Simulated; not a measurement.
## Pd-Rh-Rh-Pd stack of (111) layers: electron–phonon coupling and resistivity

The plan: relax Pd-Rh-Rh-Pd stack of (111) layers, check its phonons, and, if the lattice is stable, compute its Eliashberg function and ρ(T).

Program: an electronic-structure code. Level of theory: DFT PBEsol, scalar-relativistic, plane waves, PAW; PAW set soft_1. Results are calculated unless marked as measured.

## 1. The structure

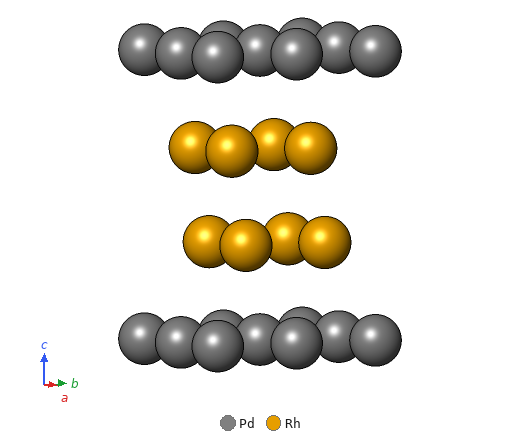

The starting structure, seen from the side, with the c axis up (palladium grey, rhodium orange). 2×2×1 cells are drawn. Some periodic images of atoms are drawn too.

The cell holds 4 atoms: 2 Pd and 2 Rh. Cell: a = 2.687 Å, b = 2.687 Å, c = 17.582 Å, α = 90.0°, β = 90.0°, γ = 120.0°. Vacuum lies along c.

## 2. Rough relaxation

The start is far from rest, so a relaxation with loose thresholds does the first part.

input.yaml reads:

```yaml
crystal:
  lattice:
    - [2.68701, 0.0, 0.0]
    - [-1.3435, 2.32702, 0.0]
    - [0.0, 0.0, 17.58179]
  atoms:
    - { symbol: Pd, position: [0.0, 0.0, 0.31282361] }
    - { symbol: Rh, position: [0.33333333, 0.66666667, 0.43760787] }
    - { symbol: Rh, position: [0.66666667, 0.33333333, 0.56239213] }
    - { symbol: Pd, position: [0.0, 0.0, 0.68717639] }
  periodic: [true, true, false]
kpoints:
  mp_grid: { grid: [9, 9, 1] }
hamiltonian:
  xc: pbesol
  pseudopotentials: { kind: paw, paw: { folder: soft_1 }, xc_functional: pbe }
scf:
  occupations: { method: gaussian, width: 0.1 }
output:
  forces: true
  stress: true
  eigenvalues: true
relax:
  adjacent_minimum: "off"
  f_tol: 0.05
  max_steps: 80
  cell: { stress_2d_tol: 0.02 }
```

Started as:

```bash
$ dft run input.yaml --threads 4 --pin off --max-ram 12288MiB --backend cpu --events-out ev --progress --plain --runs-dir out
```

Numbers of over 12 decimals in the logs are rounded to 6 here.

The log of the run:

```text
Warning: crystal.periodic: the lattice vector that does not repeat stood 0.000° off the slab's normal, 17.582 Å along it as the deck builds it. The run solves the slab on a vector along the normal, 36.964 Å long, with every atom where it was (on the deck's vector they left 11.00 Å outside them, and the widest stretch free of ions among them is 2.19 Å). A fractional position that the run reports is one of the run's ce [...]
The last accepted step is kept in <dir> (removed where the run ends without a failure and the disk answers)
crystal.periodic: the lattice vector that does not repeat stood 0.000° off the slab's normal, 17.582 Å along it as the deck builds it. The run solves the slab on a vector along the normal, 36.964 Å long, with every atom where it was (on the deck's vector they left 11.00 Å outside them, and the widest stretch free of ions among them is 2.19 Å). A fractional position that the run reports is one of the run's cell, which [...]
Engine: dft, aarch64-unknown-linux-gnu
Pseudopotentials: kind: paw
Pseudopotential: Pd, paw, valence charge 18, recommended cutoff 420 eV (normal), soft_1/Pd.paw
Pseudopotential: Rh, paw, valence charge 17, recommended cutoff 420 eV (normal), soft_1/Rh.paw
Functional definition: PBEsol
  exchange = pbesol_x
  correlation = pbesol_c
Crystal: 4 atoms, lattice volume = 231.123 Å³
Basis set: ecut = 420 eV, 4605 PW (Γ), exchange–correlation on 36×36×500 points (8 copies of the dense FFT grid, shifted against one another)
Bands: 42, of which v1, the nominal top of the filled ones, is band 35 counted from 1 (34 counted from 0)
Symmetry: 12 space group operations
Space group: P-3m1 (ITA 164), of the structure as read, at distance tolerance 6.1e-5 Å
k-points: 12 of 81
Non-local potential: Pd, projectors of the file, l = 0: 2, l = 1: 2, l = 2: 2, l = 3: 1
Non-local potential: Rh, projectors of the file, l = 0: 3, l = 1: 2, l = 2: 2, l = 3: 1
PAW form: soft (Blöchl's): semilocal exchange-correlation on the pseudo side does not see the compensation charge
PAW frozen core: Pd, regenerated for the run's functional, and the local potential with it (the file was generated under x = pbe(κ = 0.804, μ = 0.219515), c = pbe(β = 0.066725))
PAW frozen core: Rh, regenerated for the run's functional, and the local potential with it (the file was generated under x = pbe(κ = 0.804, μ = 0.219515), c = pbe(β = 0.066725))
PAW one-centre angular grid: Pd, 590 points (default); XC on 64 Gauss nodes
PAW one-centre angular grid: Rh, 590 points (default); XC on 64 Gauss nodes
Initial density: superposition of atomic densities (neutral atoms: chi_scale 0, normalization atom)
Initial wavefunctions: pseudopotential atomic-orbital guess
Functional: x = pbesol(κ = 0.804, μ = 0.123457), c = pbesol(β = 0.046)
SCF iter   1: F=—  HF=-26498.422004 eV  |F-HF|=—  |Δ(HF+E_count)|=         —  Δρ=1.41e-1  dr2=1.87e2  ethr=3.10e-3  ⟨swp⟩=17.6  Hψ=4076  notcnv=0  defer=2
preconditioner: auto → LDOS  [metal: Δε(μ)=0.068 eV  Ē_g=6.660 eV  σ=0.100 eV  W_gap=0.37  n_scr=26 (ndim 8)  ℏωp=15.1 eV  f_vac=0.726  D(μ)=5.95/eV (n_scr^D=24)  β→1.0]
SCF iter   2: F=—  HF=-26496.414140 eV  |F-HF|=—  |Δ(HF+E_count)|=    2.01e0  Δρ=1.09e-1  dr2=2.90e1  ethr=3.10e-3  ⟨swp⟩=5.2  Hψ=1655  notcnv=0  defer=15
SCF iter   3: F=—  HF=-26489.694984 eV  |F-HF|=—  |Δ(HF+E_count)|=    6.72e0  Δρ=2.29e-2  dr2=1.19e0  ethr=3.10e-3  ⟨swp⟩=4.0  Hψ=1461  notcnv=0  defer=15
SCF iter   4: F=—  HF=-26489.630608 eV  |F-HF|=—  |Δ(HF+E_count)|=   6.44e-2  Δρ=1.35e-2  dr2=1.46e0  ethr=1.70e-3  ⟨swp⟩=3.4  Hψ=1202  notcnv=0  defer=13
SCF iter   5: F=—  HF=-26489.561778 eV  |F-HF|=—  |Δ(HF+E_count)|=   6.88e-2  Δρ=8.15e-3  dr2=5.84e-1  ethr=1.70e-3  ⟨swp⟩=2.1  Hψ=549  notcnv=0  defer=13
SCF iter   6: F=—  HF=-26489.543133 eV  |F-HF|=—  |Δ(HF+E_count)|=   1.86e-2  Δρ=1.08e-3  dr2=6.93e-3  ethr=8.35e-4  ⟨swp⟩=3.4  Hψ=752  notcnv=0  defer=13
SCF iter   7: F=—  HF=-26489.545347 eV  |F-HF|=—  |Δ(HF+E_count)|=   2.21e-3  Δρ=7.82e-4  dr2=1.84e-3  ethr=9.91e-6  ⟨swp⟩=4.2  Hψ=1398  notcnv=0  defer=13
SCF iter   8: F=—  HF=-26489.545058 eV  |F-HF|=—  |Δ(HF+E_count)|=   2.89e-4  Δρ=1.70e-4  dr2=1.47e-4  ethr=2.62e-6  ⟨swp⟩=3.3  Hψ=1027  notcnv=0  defer=13
SCF iter   9: F=—  HF=-26489.545038 eV  |F-HF|=—  |Δ(HF+E_count)|=   1.96e-5  Δρ=1.06e-4  dr2=3.84e-5  ethr=2.10e-7  ⟨swp⟩=3.4  Hψ=1179  notcnv=0  defer=13
SCF iter  10: F=—  HF=-26489.544957 eV  |F-HF|=—  |Δ(HF+E_count)|=   8.19e-5  Δρ=7.80e-5  dr2=4.06e-5  ethr=5.49e-8  ⟨swp⟩=2.9  Hψ=890  notcnv=0  defer=13
SCF iter  11: F=—  HF=-26489.544953 eV  |F-HF|=—  |Δ(HF+E_count)|=   3.70e-6  Δρ=2.77e-5  dr2=5.42e-6  ethr=5.49e-8  ⟨swp⟩=1.6  Hψ=620  notcnv=0  defer=13
SCF iter  12: F=—  HF=-26489.544953 eV  |F-HF|=—  |Δ(HF+E_count)|=   3.19e-7  Δρ=1.04e-5  dr2=5.43e-7  ethr=7.74e-9  ⟨swp⟩=3.2  Hψ=1051  notcnv=0  defer=13
SCF iter  13: F=—  HF=-26489.544953 eV  |F-HF|=—  |Δ(HF+E_count)|=   3.58e-8  Δρ=6.34e-6  dr2=2.07e-7  ethr=1.43e-10  ⟨swp⟩=20.3  Hψ=3372  notcnv=0
SCF iter  14: F=-26489.544953 eV  HF=-26489.544953 eV  |F-HF|=1.16e-8  |Δ(HF+E_count)|=   4.12e-8  Δρ=2.21e-6  dr2=1.86e-8  ethr=1.43e-10  ⟨swp⟩=8.6  Hψ=2292  notcnv=0
SCF 1 converged in 14 iterations: F = -26489.544953 eV  dr2 = 1.86e-8
  greatest PAW one-centre occupation: 0.999 electrons in one spin orbital (limit 2), on the Rh atom at site 2 (counted from 0), in its partial waves of l = 0
relax step   1: F+E_penalty+E_count = -26489.54495312 eV  Δ(F+E_penalty+E_count) = +0.000e0 eV  max|allowed force component| = 1.062e0 eV/Å  Δτ_max = 0.0000 Å  P = -2.411 N/m  Ω = 231.123 Å³  fix = [c, alpha, beta]  reactions: c +0.000 N/m  (14 SCF iters, dr2 threshold 1.00e-7 eV, accepted)
Crystal: 4 atoms, lattice volume = 228.407 Å³
Basis set: ecut = 420 eV, 4557 PW (Γ), exchange–correlation on 36×36×500 points (8 copies of the dense FFT grid, shifted against one another)
Initial density: handed on by an earlier stage of this run
Initial wavefunctions: those handed on with the density
iter 1 solved again at ethr=4.34e-5 eV; its pass at ethr=3.10e-3 eV (dr2=3.04e-2 eV) is discarded
SCF iter   1: F=—  HF=-26489.601523 eV  |F-HF|=—  |Δ(HF+E_count)|=         —  Δρ=5.58e-3  dr2=2.90e-2  ethr=4.34e-5  ⟨swp⟩=4.4  Hψ=3516  notcnv=0
preconditioner: auto → LDOS  [metal: Δε(μ)=0.025 eV  Ē_g=6.624 eV  σ=0.100 eV  W_gap=0.14  n_scr=26 (ndim 8)  ℏωp=15.1 eV  f_vac=0.722  D(μ)=7.79/eV (n_scr^D=28)  β→1.0]
SCF iter   2: F=—  HF=-26489.603949 eV  |F-HF|=—  |Δ(HF+E_count)|=   2.43e-3  Δρ=2.94e-3  dr2=3.46e-2  ethr=4.15e-5  ⟨swp⟩=3.2  Hψ=1196  notcnv=0
[...]
SCF iter   3: F=—  HF=-26489.608519 eV  |F-HF|=—  |Δ(HF+E_count)|=   1.20e-2  Δρ=5.77e-4  dr2=3.31e-3  ethr=4.50e-5  ⟨swp⟩=3.0  Hψ=1117  notcnv=0
SCF iter   4: F=—  HF=-26489.608658 eV  |F-HF|=—  |Δ(HF+E_count)|=   1.40e-4  Δρ=3.91e-4  dr2=9.20e-4  ethr=4.73e-6  ⟨swp⟩=3.2  Hψ=998  notcnv=0
SCF iter   5: F=—  HF=-26489.608564 eV  |F-HF|=—  |Δ(HF+E_count)|=   9.47e-5  Δρ=1.29e-4  dr2=3.01e-4  ethr=1.31e-6  ⟨swp⟩=3.6  Hψ=995  notcnv=0
SCF iter   6: F=—  HF=-26489.608513 eV  |F-HF|=—  |Δ(HF+E_count)|=   5.11e-5  Δρ=5.03e-5  dr2=7.45e-6  ethr=4.30e-7  ⟨swp⟩=2.0  Hψ=695  notcnv=0
SCF iter   7: F=—  HF=-26489.608519 eV  |F-HF|=—  |Δ(HF+E_count)|=   6.37e-6  Δρ=2.59e-5  dr2=2.00e-6  ethr=1.06e-8  ⟨swp⟩=3.8  Hψ=1223  notcnv=0
SCF iter   8: F=—  HF=-26489.608520 eV  |F-HF|=—  |Δ(HF+E_count)|=   9.10e-7  Δρ=1.55e-5  dr2=7.77e-7  ethr=2.86e-9  ⟨swp⟩=4.0  Hψ=1296  notcnv=0
SCF iter   9: F=-26489.608520 eV  HF=-26489.608520 eV  |F-HF|=1.68e-7  |Δ(HF+E_count)|=   7.37e-8  Δρ=6.87e-6  dr2=2.35e-7  ethr=5.71e-10  ⟨swp⟩=13.9  Hψ=2930  notcnv=0
SCF 3 converged in 9 iterations: F = -26489.608520 eV  dr2 = 2.35e-7
relax step   3: F+E_penalty+E_count = -26489.60851959 eV  Δ(F+E_penalty+E_count) = -1.217e-2 eV  max|allowed force component| = 8.248e-2 eV/Å  Δτ_max = 0.0378 Å  P = -0.974 N/m  Ω = 229.250 Å³  energy of the carried Pulay correction = +2.077e-4 eV  fix = [c, alpha, beta]  reactions: c -0.000 N/m  (9 SCF iters, dr2 threshold 4.00e-7 eV, accepted)
[...]
relax step   4: F+E_penalty+E_count = -26489.61021802 eV  Δ(F+E_penalty+E_count) = -1.698e-3 eV  max|allowed force component| = 2.828e-2 eV/Å  Δτ_max = 0.0141 Å  P = +0.066 N/m  Ω = 228.797 Å³  energy of the carried Pulay correction = +2.583e-4 eV  fix = [c, alpha, beta]  reactions: c +0.000 N/m  (7 SCF iters, dr2 threshold 4.00e-7 eV, accepted)
[...]
relax step   5: F+E_penalty+E_count = -26489.61025355 eV  Δ(F+E_penalty+E_count) = -3.553e-5 eV  max|allowed force component| = 1.104e-4 eV/Å  Δτ_max = 0.0011 Å  P = +0.002 N/m  Ω = 228.849 Å³  energy of the carried Pulay correction = +2.525e-4 eV  fix = [c, alpha, beta]  reactions: c +0.000 N/m  (6 SCF iters, dr2 threshold 4.02e-9 eV, accepted)
Initial wavefunctions: pseudopotential atomic-orbital guess (no wavefunctions were taken with the density)
iter 1 solved again at ethr=1.63e-6 eV; its pass at ethr=3.10e-3 eV (dr2=1.14e-3 eV) is discarded
SCF iter   1: F=—  HF=-26489.610033 eV  |F-HF|=—  |Δ(HF+E_count)|=         —  Δρ=1.09e-5  dr2=9.16e-8  ethr=1.63e-6  ⟨swp⟩=5.2  Hψ=5901  notcnv=0
eigensolver tolerance schedule: the retry pair's looser diagonalisation over-reported the residual by 12450.62 of it (diagonalisation noise at an unbounded share of the residual, at the tolerance the schedule requests for it); recorded, not acted on — ethr = c·dr2/N_el stays at c = 1.0e-1
preconditioner: auto → LDOS  [metal: Δε(μ)=0.059 eV  Ē_g=6.603 eV  σ=0.100 eV  W_gap=0.32  n_scr=26 (ndim 8)  ℏωp=15.1 eV  f_vac=0.720  D(μ)=8.38/eV (n_scr^D=30)  β→1.0]
SCF iter   2: F=—  HF=-26489.609986 eV  |F-HF|=—  |Δ(HF+E_count)|=   4.70e-5  Δρ=9.84e-6  dr2=3.17e-7  ethr=1.31e-10  ⟨swp⟩=7.1  Hψ=2371  notcnv=0
SCF iter   3: F=—  HF=-26489.609986 eV  |F-HF|=—  |Δ(HF+E_count)|=   5.18e-8  Δρ=1.33e-6  dr2=2.99e-9  ethr=1.31e-10  ⟨swp⟩=2.9  Hψ=1100  notcnv=0
SCF iter   4: F=—  HF=-26489.609986 eV  |F-HF|=—  |Δ(HF+E_count)|=   3.86e-9  Δρ=9.55e-7  dr2=2.92e-9  ethr=4.27e-12  ⟨swp⟩=3.5  Hψ=1296  notcnv=0
SCF iter   5: F=—  HF=-26489.609986 eV  |F-HF|=—  |Δ(HF+E_count)|=   1.13e-9  Δρ=2.91e-7  dr2=1.63e-9  ethr=4.17e-12  ⟨swp⟩=2.7  Hψ=835  notcnv=0
SCF iter   6: F=—  HF=-26489.609986 eV  |F-HF|=—  |Δ(HF+E_count)|=  7.79e-10  Δρ=2.85e-7  dr2=6.07e-10  ethr=2.32e-12  ⟨swp⟩=3.3  Hψ=915  notcnv=0
SCF iter   7: F=—  HF=-26489.609986 eV  |F-HF|=—  |Δ(HF+E_count)|=  9.35e-10  Δρ=1.60e-7  dr2=1.66e-10  ethr=1.00e-12  ⟨swp⟩=3.2  Hψ=907  notcnv=0
SCF iter   8: F=—  HF=-26489.609986 eV  |F-HF|=—  |Δ(HF+E_count)|=  2.33e-10  Δρ=3.13e-8  dr2=4.58e-12  ethr=1.00e-12  ⟨swp⟩=1.8  Hψ=637  notcnv=0
SCF iter   9: F=—  HF=-26489.609986 eV  |F-HF|=—  |Δ(HF+E_count)|=  4.00e-10  Δρ=2.73e-8  dr2=4.28e-12  ethr=1.00e-12  ⟨swp⟩=16.8  Hψ=3902  notcnv=0
SCF iter  10: F=-26489.609986 eV  HF=-26489.609986 eV  |F-HF|=1.75e-10  |Δ(HF+E_count)|=  1.09e-10  Δρ=1.22e-8  dr2=8.40e-13  ethr=1.00e-12  ⟨swp⟩=7.3  Hψ=2808  notcnv=0
SCF 6 converged in 10 iterations: F = -26489.609986 eV  dr2 = 8.40e-13
relax step   6: F+E_penalty+E_count = -26489.60998580 eV  Δ(F+E_penalty+E_count) = +2.678e-4 eV  max|allowed force component| = 1.475e-4 eV/Å  Δτ_max = 0.0000 Å  P = +0.008 N/m  Ω = 228.849 Å³  fix = [c, alpha, beta]  reactions: c +0.000 N/m  stress off target by 8.41e-3 N/m on what of the cell is left free  SCF on the basis re-selected at this cell (its energy is not comparable with the rows above)  (10 SCF iters)
basis re-selected at this cell: Δ(F+E_penalty+E_count) = +2.678e-4 eV, ΔP = +0.007 N/m vs the last step (what re-selecting the basis moved, of the pressure what is left beyond the Pulay correction that the steps carried, after the strain that the cell walked since its last selection, with what the two solves' SCF thresholds leave and, on support functions, any second-order correction that the steps lacked; it is no m [...]
SCF converged after 10 iterations
Free energy (F): -26489.609986 eV
Harris-Foulkes:  -26489.609986 eV  (|F-HF|=1.75e-10)
Internal energy: -26489.568098 eV  (E = F + TS)
E sigma→0 (E₀):  -26489.589042 eV
Entropy (-TS):   -0.041888 eV (-10.472 meV/atom)
Fermi energy:    -5.246889 eV
--- Per-component energies (eV) ---
  E_band       = -2288.367427
  E_kinetic    = 1972.861704
  E_local      = -461276.189151  (includes V_loc(G=0)·N_el)
  E_nonlocal   = 1345.530043
  E_hartree    = 228978.444514
  E_xc         = -676.234616
  E_vxc        = -854.233231  (∫ρ·V_xc dr)
  E_paw        = -14571.046457  (= ΣΔE_a)
  E_vpaw       = -1433.226514  (= ΣTr[D̂ρ^β])
  E_aug_tail   = 0.000570  (compensation charges beyond the density's cutoff)
  E_ewald      = 217735.907843
  E_core_change = 1.157451  (= ΣΔE_core)
  E_smearing   = -0.041888  (= −TS)
  E_closure    = -0.000000  (closes the sum)
  Σ components = -26489.609986   (vs F -26489.609986, Δ=0.00e0)
--- Forces (eV/Å), atoms counted from 1 ---
  atom   1  Pd     0.00000000     0.00000000     0.00003761
  atom   2  Rh    -0.00000000    -0.00000000    -0.00014749
  atom   3  Rh     0.00000000     0.00000000     0.00014749
  atom   4  Pd    -0.00000000     0.00000000    -0.00003761
  max |Σ_I F_I| component: 1.16e-18 eV/Å
--- 2D stress c σ (N/m, compression-positive) ---
        0.008408      -0.000000       0.000000
       -0.000000       0.008408      -0.000000
        0.000000      -0.000000       0.000000
  P = ½ c Tr σ = 0.0084 N/m
--- Band table (eV; the first three rows and the last of 12) ---
  k-point 0: bands = [... 31 lower, -6.3559, -6.3559, -6.2734, -6.2734, -5.8961, -5.8961, -5.1759, -5.0063, ... 3 higher]
  k-point 1: bands = [... 31 lower, -6.7498, -6.6781, -6.6294, -6.3246, -6.2090, -5.8681, -5.2880, -4.9718, ... 3 higher]
  k-point 2: bands = [... 31 lower, -6.9887, -6.9612, -6.7275, -6.2711, -6.1712, -5.8010, -4.9108, -4.5030, ... 3 higher]
  k-point 11: bands = [... 31 lower, -6.5653, -6.0289, -5.5228, -5.1048, -5.1048, 1.6026, 1.7674, 1.7674, ... 3 higher]
--- Relaxed structure (5 steps of the walk, 5 accepted, 1 SCFs on fresh bases) ---
  F+E_penalty+E_count = -26489.60998580 eV   max|allowed force component| = 1.475e-4 eV/Å   (the final SCF, on the basis selected at the relaxed cell)
  cell:  # Å, volume = 228.8487 Å³
    - [2.673757, -2.8725121300727735e-6, 0]
    - [-1.336876, 2.315543, 0]
    - [0, 0, 36.963584]
  atoms:
    - { symbol: Pd, position: [0, 0, 0.148492] }
    - { symbol: Rh, position: [0.333333, 0.666667, 0.209521] }
    - { symbol: Rh, position: [0.666667, 0.333333, 0.266131] }
    - { symbol: Pd, position: [0, 0, 0.327160] }
```

It took 12 s on 4 threads of Arm Neoverse V2, shared host; peak memory 0.62 GiB.

Relaxation path:

| step | energy less that of the first step (eV) | largest force component (eV/Å) | volume (Å³) |
| --- | --- | --- | --- |
| 1 | 0.0000 | 1.0617 | 231.12 |
| 2 | -0.0514 | 0.5147 | 228.41 |
| 3 | -0.0636 | 0.0825 | 229.25 |
| 4 | -0.0653 | 0.0283 | 228.80 |
| 5 | -0.0653 | 0.0001 | 228.85 |
| 6* | -0.0650 | 0.0001 | 228.85 |

Relaxation steps marked * repeat the geometry before them on a plane-wave basis chosen anew for their cell, so energy and pressure can jump there.

The run keeps the 12 symmetry operations that it works with, so distortions that break them were not tested.

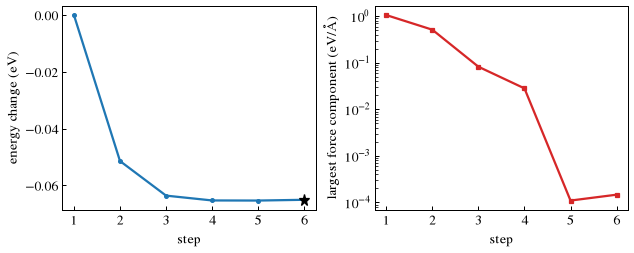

Energy and largest force along the relaxation. Stars mark steps on a basis chosen anew.

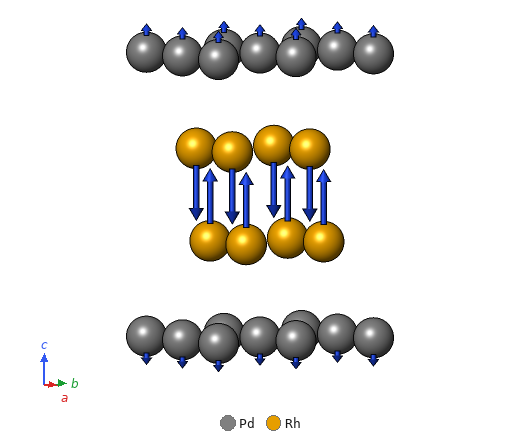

Displacements in the relaxation, exaggerated, measured against the changing cell; the longest in the cell stands for 0.05 Å. 2×2×1 cells are drawn. Some periodic images of atoms are drawn too.

| cell as run | before | after | change |
| --- | --- | --- | --- |
| a (Å) | 2.687 | 2.674 | -0.5 % |
| b (Å) | 2.687 | 2.674 | -0.5 % |

The atoms that moved most (Å, along periodic axes as changes of fractional coordinates times the final cell, across vacuum about the mean position):

| atom | dx | dy | dz | length |
| --- | --- | --- | --- | --- |
| Rh3 | 0.000 | 0.000 | -0.051 | 0.051 |
| Rh2 | 0.000 | 0.000 | 0.051 | 0.051 |
| Pd4 | 0.000 | 0.000 | 0.011 | 0.011 |
| Pd1 | 0.000 | 0.000 | -0.011 | 0.011 |

The relaxed structure:

```xyz
4
Lattice="2.6738 0.0000 0.0000 -1.3369 2.3155 0.0000 0.0000 0.0000 36.9636" Properties=species:S:1:pos:R:3
Pd    0.0000    0.0000    5.4888
Rh    0.0000    1.5437    7.7446
Rh    1.3369    0.7718    9.8371
Pd    0.0000    0.0000   12.0930
```

Numbers from this step:

```yaml
metallic_on_mesh: yes
gap_on_the_k_mesh: 0 eV
```

The relaxation ends with a largest force component of 1.5e-4 eV/Å.

## 3. Relaxation

The structure is brought to rest under this functional.

input.yaml, the sections that differ from step 2:

```yaml
crystal:
  lattice:
    - [2.6737566504, -2.8725e-06, 0.0]
    - [-1.3368758375, 2.3155426191, 0.0]
    - [0.0, 0.0, 36.9635839278]
  atoms:
    - { symbol: Pd, position: [0.0, 0.0, 0.1484920099] }
    - { symbol: Rh, position: [0.3333333333, 0.6666666667, 0.209520917] }
    - { symbol: Rh, position: [0.6666666667, 0.3333333333, 0.2661307415] }
    - { symbol: Pd, position: [0.0, 0.0, 0.3271596486] }
  periodic: [true, true, false]
kpoints:
  mp_grid: { grid: [12, 12, 1] }
relax:
  adjacent_minimum: "off"
  f_tol: 0.005
  max_steps: 80
  cell: { stress_2d_tol: 0.02 }
# hamiltonian, scf, output: as in step 2
```

The log of the run:

```text
[the first part of the log is left out]
  E_aug_tail   = 0.000575  (compensation charges beyond the density's cutoff)
  E_ewald      = 217560.800194
  E_core_change = 1.157451  (= ΣΔE_core)
  E_smearing   = -0.034662  (= −TS)
  E_closure    = 0.000000  (closes the sum)
  Σ components = -26489.627038   (vs F -26489.627038, Δ=0.00e0)
--- Forces (eV/Å), atoms counted from 1 ---
  atom   1  Pd     0.00000000     0.00000000    -0.00009212
  atom   2  Rh    -0.00000000     0.00000000    -0.00123502
[...]
--- Band table (eV; the first three rows and the last of 19) ---
[...]
--- Relaxed structure (4 steps of the walk, 4 accepted, 1 SCFs on fresh bases) ---
[...]
cell:  # Å, volume = 229.2047 Å³
    - [2.675836, -2.8747576924834363e-6, 0]
    - [-1.337915, 2.317343, 0]
    - [0, 0, 36.9635839278]
  atoms:
    - { symbol: Pd, position: [2.3742698228623487e-19, 1.1871338069128393e-19, 0.148693] }
    - { symbol: Rh, position: [0.333333, 0.666667, 0.209430] }
    - { symbol: Rh, position: [0.666667, 0.333333, 0.266222] }
    - { symbol: Pd, position: [-2.3742698228623473e-19, -1.187133806912838e-19, 0.326959] }
[key lines of the parts left out:]
P = ½ c Tr σ = 0.0073 N/m
```

Run time: 14 s. Hardware: 4 threads; peak memory 0.67 GiB.

Relaxation path:

| step | energy less that of the first step (eV) | largest force component (eV/Å) | volume (Å³) |
| --- | --- | --- | --- |
| 1 | 0.0000 | 0.1184 | 228.85 |
| 2 | -0.0008 | 0.0263 | 229.17 |
| 3 | -0.0008 | 0.0029 | 229.25 |
| 4 | -0.0008 | 0.0012 | 229.20 |
| 5 | -0.0009 | 0.0012 | 229.20 |

The log counts 1 steps on a newly chosen plane-wave basis, not all of them marked here; energy and pressure can jump at such steps.

| cell as run | before | after | change |
| --- | --- | --- | --- |
| a (Å) | 2.674 | 2.676 | +0.1 % |
| b (Å) | 2.674 | 2.676 | +0.1 % |

Final coordinates:

```xyz
4
Lattice="2.6758 0.0000 0.0000 -1.3379 2.3173 0.0000 0.0000 0.0000 36.9636" Properties=species:S:1:pos:R:3
Pd    0.0000    0.0000    5.4962
Rh    0.0000    1.5449    7.7413
Rh    1.3379    0.7724    9.8405
Pd    0.0000    0.0000   12.0856
```

The relaxation ends with a largest force component of 0.0012 eV/Å.

[end of part 1 of 3]

[Logs are printed without paths, hosts, clocks, repeated set-up lines and the standing remarks that a program may print on its own settings, such as how far it seeks lower states.]

[Hosts, paths, dates, database ids (printed as entryN), source tags and the programs' standing remarks are cut or masked in the printed files.]
